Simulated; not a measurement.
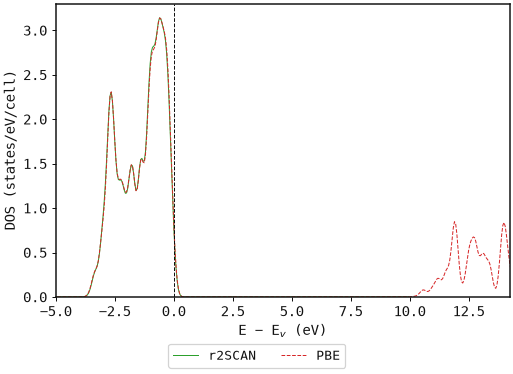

Total densities of states of LiF, space group Fm-3m, 2 atoms in the cell, rocksalt type, hydrostatic strain −3.0%, by two methods on the same cell. The curves are built from the levels of the k mesh with Gaussians 0.3 eV wide, which also blur the band edges. Each is counted from its own valence-band top.

**What changes from one method to the other?**

r2SCAN gives a gap of 11.27 eV and PBE gives a gap of 10.24 eV.

Settings. r2SCAN: DFT, r2SCAN, plane waves, PAW, no spin polarisation, 10×10×10 k mesh, 500 eV cutoff. PBE: DFT, PBE, plane waves, PAW, no spin polarisation, 10×10×10 k mesh, 420 eV cutoff, Fermi-Dirac smearing of 0.02 eV.

Time and hardware: of two timed runs behind this (inputs of 2 atoms), the shorter took 0.38 s of wall time and the longer 0.7 s, on 4 threads of Arm Neoverse V1. The hosts were shared with other jobs. The program was a development build.
